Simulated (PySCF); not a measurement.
NMR shielding calculation of C6H8O2

- system: C6H8O2
- method: GIAO HCTH407/pcSseg-1 NMR shielding, non-relativistic, gas phase (PySCF 2.14.0)

The geometry comes from this level: GFN2-xTB. It belongs to a series of runs on one base structure; here: HCTH407/pcSseg-1; grid level 1; level_shift 0.2. Figures and captions count atoms from 1; the log counts them from 0 in places.

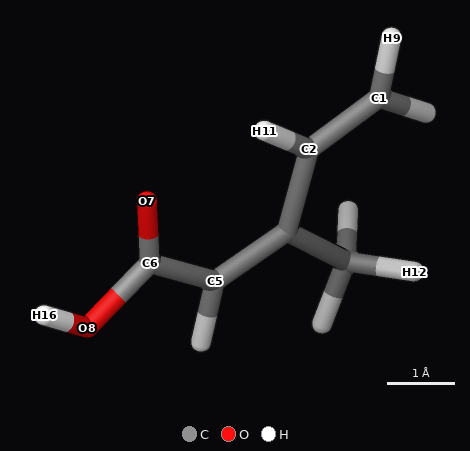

Figure 1. The input geometry (stick view, seen at a tilt; atoms are numbered from 1 in the order of the input). Bond lengths as drawn: C–C 1.33 to 1.50 Å, C–H 1.08 to 1.09 Å, C–O 1.21 to 1.35 Å and H–O 0.97 Å.

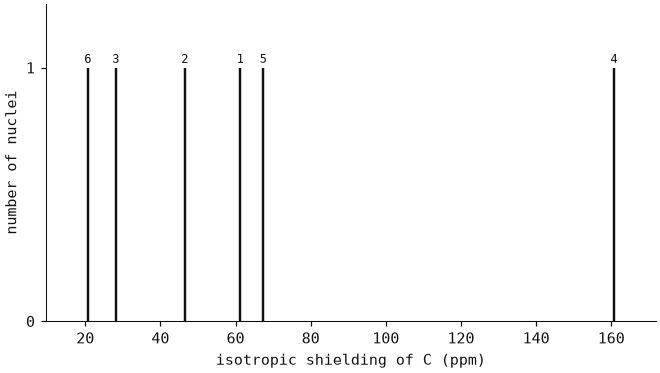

Figure 2. Isotropic shieldings of the carbon nuclei in this fixed geometry, labelled by atom number; shielding grows to the right, so chemical shift grows to the left. The least shielded is C6 (20.7 ppm), the most shielded C4 (160.7 ppm).

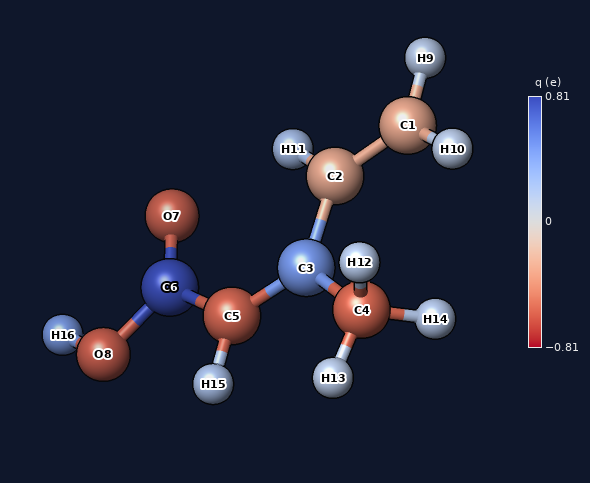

Figure 3. ESP-fitted charges, as the colour of each atom (ball-and-stick view, seen at a tilt; atoms are numbered from 1 in the order of the input). By element: C −0.56 to +0.77, O −0.58 to −0.57 and H +0.14 to +0.41 e.

The input and output of the run follow.

**Input**
```
{"job": {"kind": "nmr", "xc": "HCTH407", "basis": "pcSseg-1", "pop": true, "scf": {"level_shift": 0.2}, "grid": 1}, "charge": 0, "multiplicity": 1}
C     -1.922216     1.170039     1.034690
C     -0.676291     0.877837     0.669522
C     -0.292971    -0.265916    -0.138322
C     -1.369044    -1.195435    -0.607952
C      0.989664    -0.514347    -0.476369
C      2.170920     0.265948    -0.119913
O      2.238017     1.278555     0.537764
O      3.281985    -0.299180    -0.639341
H     -2.134260     2.036784     1.636953
H     -2.773607     0.571352     0.756757
H      0.136888     1.516380     0.980416
H     -2.093638    -0.654004    -1.213875
H     -0.953916    -2.005855    -1.200264
H     -1.894711    -1.620488     0.245333
H      1.225986    -1.378851    -1.080625
H      4.059594     0.226127    -0.396185
```

The first line tells a small driver script what to run in PySCF; the rest is the geometry in Å.

Run as:
```bash
OMP_NUM_THREADS=1 python <driver script> task.json out
```

**Output**
```
final grid: 61216 points
cycle   1  E = -383.5744129310  dE =  1.066e+00  |g| = 1.069e+00  |ddm| = 3.745e+00
cycle   2  E = -383.3419320376  dE =  2.325e-01  |g| = 1.611e+00  |ddm| = 1.990e+00
cycle   3  E = -383.7701045625  dE = -4.282e-01  |g| = 3.599e-01  |ddm| = 9.628e-01
cycle   4  E = -383.7947429267  dE = -2.464e-02  |g| = 9.018e-02  |ddm| = 2.728e-01
cycle   5  E = -383.7965789580  dE = -1.836e-03  |g| = 2.019e-02  |ddm| = 9.944e-02
cycle   6  E = -383.7966789665  dE = -1.000e-04  |g| = 1.136e-02  |ddm| = 2.613e-02
cycle   7  E = -383.7966997301  dE = -2.076e-05  |g| = 5.461e-03  |ddm| = 1.000e-02
cycle   8  E = -383.7967054539  dE = -5.724e-06  |g| = 1.348e-03  |ddm| = 5.205e-03
cycle   9  E = -383.7967058576  dE = -4.037e-07  |g| = 2.911e-04  |ddm| = 1.492e-03
cycle  10  E = -383.7967058846  dE = -2.705e-08  |g| = 9.351e-05  |ddm| = 5.371e-04
cycle  11  E = -383.7967058878  dE = -3.230e-09  |g| = 3.344e-05  |ddm| = 1.540e-04
cycle  12  E = -383.7967058883  dE = -4.461e-10  |g| = 2.356e-05  |ddm| = 6.140e-05
level shift removed, Fock matrix diagonalised once more
converged SCF energy = -383.7967058883

GIAO shielding tensors (ppm)
atom      isotropic    diamagn.    paramagn.     s11        s22        s33       span
  0 C       61.225     254.774    -193.549    -39.054     56.095    166.633    205.687
  1 C       46.485     252.319    -205.834    -62.053     32.679    168.829    230.882
  2 C       28.107     258.120    -230.013    -71.174     -0.164    155.659    226.833
  3 C      160.712     249.258     -88.545    150.007    150.254    181.876     31.869
  4 C       67.362     253.256    -185.894     -7.995     80.322    129.758    137.752
  5 C       20.664     250.567    -229.903    -70.866     59.350     73.510    144.376
  6 O      -73.055     406.678    -479.733   -278.202   -204.139    263.174    541.376
  7 O      105.053     388.622    -283.569    -33.334    112.130    236.364    269.698
  8 H       25.934      29.221      -3.286     24.223     24.996     28.585      4.362
  9 H       25.881      32.557      -6.677     23.015     24.717     29.910      6.895
 10 H       22.695      33.783     -11.088     17.804     21.352     28.930     11.126
 11 H       29.326      30.234      -0.907     25.617     28.103     34.260      8.643
 12 H       29.962      30.890      -0.928     26.202     29.594     34.089      7.887
 13 H       29.327      30.243      -0.916     25.617     28.107     34.257      8.641
 14 H       25.829      33.877      -8.048     22.410     24.238     30.839      8.429
 15 H       25.830      29.275      -3.445     20.969     24.038     32.484     11.514
```

**Results in brief**

```tsv
quantity	value
outcome	converged
total energy	−383.796706 hartree
HOMO	−6.29 eV
LUMO	−2.82 eV
dipole moment	1.73 D
isotropic shielding, C	20.7 to 160.7 ppm
isotropic shielding, O	−73.1 to 105.1 ppm
isotropic shielding, H	22.7 to 30.0 ppm
hardware	1 CPU thread, shared host
wall time	22 s
peak memory	0.67 GiB
```

**Notes**

Settings chosen away from the usual ones: HCTH407/pcSseg-1; grid level 1; level_shift 0.2.

Hardware used: one thread of Arm Neoverse V2. The machine was shared with other jobs.
